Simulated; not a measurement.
## Run report: TaRu, single-point calculation

The run: single-point calculation of TaRu (2 atoms in the cell). Method and program: DFT r2SCAN, scalar-relativistic, plane waves, PAW, no spin polarisation.

The structure was made by swapping elements on the sites of another compound; it need not be a known phase. It belongs to a series of runs on one base structure; here: rock salt type (Fm-3m, No. 225). Figures and captions count atoms from 1; the log counts them from 0 in places.

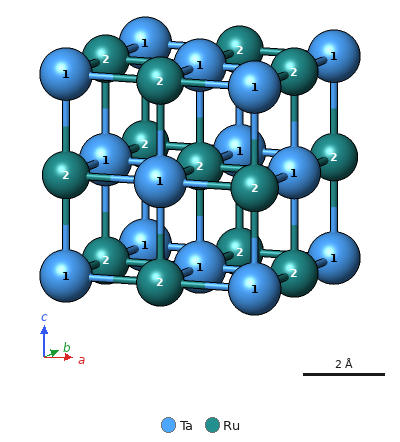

**Figure 1.** The structure (ball-and-stick view of the cell 4 times as large as that of the calculation, set on its symmetry axes, seen at an oblique angle; atoms are numbered from 1 in the order of the input). An atom can appear more than once, as a periodic image. Near neighbours in the periodic cell (some may lie outside the picture): Ta has 6 Ru at 2.53 Å; Ru has 6 Ta at 2.53 Å.

Summary:

- outcome: converged
- space group (tolerance 0.01 Å): Fm-3m (225)
- electrons treated: 29
- free energy: −15834.2764 eV
- Fermi energy: 20.395 eV
- gap on the k-point mesh: none (metallic)
- pressure: 14.49 GPa
- largest force (length of the vector): under 0.001 eV/Å
- hardware: 1 thread of Arm Neoverse V1, 24 GiB of memory available, shared host
- wall time: 2.7 s
- peak memory: 0.36 GiB

Remarks:

Spin–orbit coupling is left out, which matters for Ta. The cell is under a pressure of 14.5 GPa at this level, so it is not at its equilibrium volume.

Input file:
```yaml
crystal:
  lattice:
    - [0.0, 2.5336000167, 2.5336000167]
    - [2.5336000167, 0.0, 2.5336000167]
    - [2.5336000167, 2.5336000167, 0.0]
  atoms:
    - { symbol: Ta, position: [0.0, 0.0, 0.0] }
    - { symbol: Ru, position: [0.5, 0.5, 0.5] }
basis:
  ecutwfc: 500
kpoints:
  mp_grid: { grid: [6, 6, 6] }
hamiltonian:
  xc: r2scan
scf:
  occupations: { method: gaussian, width: 0.1 }
  lower_state_search: "off"
output:
  forces: true
  stress: true
  eigenvalues: true
```

Launch command:
```bash
dft run input.yaml --threads 1 --pin off --max-ram 3072MiB --backend cpu --events-out ev --progress --plain --runs-dir out
```

Log:
```
Engine: dft, aarch64-unknown-linux-gnu
Pseudopotentials: kind: paw
Pseudopotential: Ta, paw, valence charge 13, recommended cutoff 500 eV (meta_gga), Ta.paw
Pseudopotential: Ru, paw, valence charge 16, recommended cutoff 500 eV (meta_gga), Ru.paw
Functional definition: r2SCAN
  parameter k0 = 0.174
  parameter k1 = 0.065
  parameter a1 = 4.9479
  exchange = r2scan_x(k0 = k0, k1 = k1, a1 = a1)
  correlation = r2scan_c
Crystal: 2 atoms, lattice volume = 32.527 Å³
Basis set: ecut = 500 eV, 869 PW (Γ), exchange–correlation on 108×108×108 points (64 copies of the dense FFT grid, shifted against one another)
Bands: 19, of which v1, the nominal top of the filled ones, is band 15 counted from 1 (14 counted from 0)
Symmetry: 48 space group operations
Space group: Fm-3m (ITA 225), of the structure as read, at distance tolerance 3.2e-5 Å
k-points: 16 of 216
Non-local potential: Ta, projectors of the file, l = 0: 3, l = 1: 2, l = 2: 2, l = 3: 1
Non-local potential: Ru, projectors of the file, l = 0: 3, l = 1: 2, l = 2: 2, l = 3: 1
PAW form: soft (Blöchl's): semilocal exchange-correlation on the pseudo side does not see the compensation charge
PAW frozen core: Ta, regenerated for the run's functional (the file was generated under x = pbe(κ = 0.804, μ = 0.2195149727645171), c = pbe(β = 0.06672455060314922))
PAW frozen core: Ru, regenerated for the run's functional (the file was generated under x = pbe(κ = 0.804, μ = 0.2195149727645171), c = pbe(β = 0.06672455060314922))
PAW one-centre angular grid: Ta, 590 points (default); XC on 160 Gauss nodes
PAW one-centre angular grid: Ru, 590 points (default); XC on 160 Gauss nodes
Initial density: superposition of atomic densities (neutral atoms: chi_scale 0, normalization atom), corrected by the library's trained network
Initial wavefunctions: pseudopotential atomic-orbital guess
Functional: x = r2scan, c = r2scan; τ floored in thin density (d = 2e-4 eV/Å³)
SCF iter   1: F=-15834.274179 eV  HF=-15834.242774 eV  |F-HF|=3.14e-2  |Δ(HF+E_count)|=         —  Δρ=8.09e-3  dr2=5.95e-3  dr2_τ=2.69e-2  ethr=1.77e-3  ⟨swp⟩=5.1  Hψ=1444  notcnv=0
preconditioner: auto → Kerker (q_TF=auto, 2.677 Å⁻¹)  [metal: Δε(μ)=0.046 eV  Ē_g=5.965 eV  σ=0.100 eV  W_gap=0.25  n_scr=14 (ndim 8)  ℏωp=23.5 eV  f_vac=0.000  D(μ)=2.31/eV (n_scr^D=26)]
SCF iter   2: F=-15834.274767 eV  HF=-15834.273258 eV  |F-HF|=1.51e-3  |Δ(HF+E_count)|=   3.05e-2  Δρ=5.04e-3  dr2=4.41e-3  dr2_τ=2.61e-4  ethr=2.05e-5  ⟨swp⟩=2.0  Hψ=726  notcnv=0
preconditioner: auto → none  [insulator: Δε(μ)=0.328 eV  Ē_g=5.952 eV  σ=0.100 eV  W_gap=0.51  n_scr=14 (ndim 8)  ℏωp=23.5 eV  f_vac=0.000  D(μ)=2.36/eV (n_scr^D=26)  ε∞_Penn≈16.6]
SCF iter   3: F=-15834.264354 eV  HF=-15834.278374 eV  |F-HF|=1.40e-2  |Δ(HF+E_count)|=   5.12e-3  Δρ=5.80e-3  dr2=1.60e-2  dr2_τ=1.38e-3  ethr=1.52e-5  ⟨swp⟩=2.1  Hψ=595  notcnv=0  recentre
SCF iter   4: F=-15834.276301 eV  HF=-15834.276081 eV  |F-HF|=2.20e-4  |Δ(HF+E_count)|=   2.29e-3  Δρ=1.34e-3  dr2=1.94e-4  dr2_τ=2.71e-5  ethr=1.52e-5  ⟨swp⟩=2.2  Hψ=480  notcnv=0
SCF iter   5: F=-15834.276360 eV  HF=-15834.276354 eV  |F-HF|=5.75e-6  |Δ(HF+E_count)|=   2.74e-4  Δρ=1.98e-4  dr2=4.41e-6  dr2_τ=1.09e-6  ethr=6.70e-7  ⟨swp⟩=2.0  Hψ=593  notcnv=0
SCF iter   6: F=-15834.276352 eV  HF=-15834.276357 eV  |F-HF|=5.12e-6  |Δ(HF+E_count)|=   2.97e-6  Δρ=1.37e-4  dr2=8.31e-6  dr2_τ=5.94e-7  ethr=1.52e-8  ⟨swp⟩=2.0  Hψ=529  notcnv=0
SCF iter   7: F=-15834.276357 eV  HF=-15834.276357 eV  |F-HF|=1.75e-8  |Δ(HF+E_count)|=   3.36e-7  Δρ=8.00e-6  dr2=1.12e-8  dr2_τ=1.75e-9  ethr=3.45e-10  ⟨swp⟩=5.7  Hψ=1419  notcnv=0
SCF 1 converged in 7 iterations: F = -15834.276357 eV  dr2 = 1.12e-8
  greatest PAW one-centre occupation: 0.999 electrons in one spin orbital (limit 2), on the Ru atom at site 1 (counted from 0), in its partial waves of l = 1
SCF converged after 7 iterations
Free energy (F): -15834.276357 eV
Harris-Foulkes:  -15834.276357 eV  (|F-HF|=1.75e-8)
Internal energy: -15834.264547 eV  (E = F + TS)
E sigma→0 (E₀):  -15834.270452 eV
Entropy (-TS):   -0.011810 eV (-5.905 meV/atom)
Fermi energy:    20.395169 eV
--- Per-component energies (eV) ---
  E_band       = -219.424000
  E_kinetic    = 888.977354
  E_local      = -2097.521761  (includes V_loc(G=0)·N_el)
  E_nonlocal   = 362.118893
  E_hartree    = 720.031305
  E_xc         = -390.024788
  E_vxc        = -491.494648  (∫ρ·V_xc dr)
  E_paw        = -11904.002191  (= ΣΔE_a)
  E_vpaw       = -352.117013  (= ΣTr[D̂ρ^β])
  E_aug_tail   = 0.000166  (compensation charges beyond the density's cutoff)
  E_vtau       = 30.553182  (kinetic-family band-sum trace: ∫τ·v_τ [+ j·A + Jᵃ·Aᵃ] dr)
  E_ewald      = -3412.776288
  E_core_change = -1.067236  (= ΣΔE_core)
  E_smearing   = -0.011810  (= −TS)
  E_closure    = -0.000000  (closes the sum)
  Σ components = -15834.276357   (vs F -15834.276357, Δ=0.00e0)
--- Forces (eV/Å), atoms counted from 1 ---
  atom   1  Ta    -0.00000000     0.00000000    -0.00000000
  atom   2  Ru     0.00000000    -0.00000000     0.00000000
  max |Σ_I F_I| component: 6.82e-29 eV/Å
--- Stress (GPa, compression-positive) ---
       14.486804      -0.000000       0.000000
        0.000000      14.486804      -0.000000
       -0.000000      -0.000000      14.486804
  P = ⅓ Tr σ = 14.4868 GPa (144.868 kbar)
--- Band table (eV; the first three rows and the last of 16) ---
  k-point 0: bands = ["-54.0846", "-49.7126", "-23.4307", "-23.4307", "-23.4307", "-15.5174", "-15.5174", "-15.5174", "12.0330", "15.2076", "15.2076", "15.7765", "15.7765", "15.7765", "24.7811", "24.7811", "24.7811", "27.5686", "27.5686"]
  k-point 1: bands = ["-54.0805", "-49.7154", "-23.4357", "-23.4283", "-23.4283", "-15.5742", "-15.5443", "-15.5443", "12.7738", "15.6815", "15.6815", "15.7903", "16.2258", "16.2258", "23.8627", "24.1812", "24.1812", "25.8279", "25.8279"]
  k-point 2: bands = ["-54.0723", "-49.7212", "-23.4460", "-23.4234", "-23.4234", "-15.6859", "-15.5980", "-15.5980", "14.6454", "15.9922", "16.9744", "16.9744", "17.4544", "17.4544", "22.1016", "22.1016", "22.2368", "23.5706", "23.5706"]
  k-point 15: bands = ["-54.0672", "-49.7198", "-23.5252", "-23.4932", "-23.4402", "-15.6264", "-15.5789", "-15.5566", "14.8997", "16.0188", "16.8872", "17.1519", "17.7520", "19.5830", "21.6159", "22.1555", "23.3407", "23.5326", "24.4147"]
```

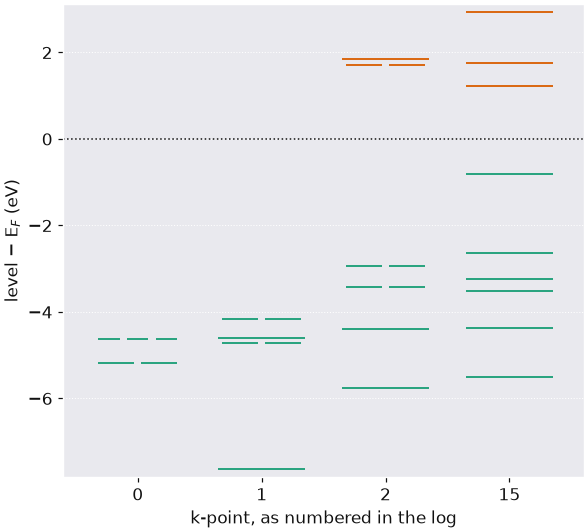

**Figure 2.** Kohn–Sham levels near the Fermi level (dotted) at the few k-points that the log prints; levels within 0.02 eV of each other stand side by side. The system is metallic on the full mesh.
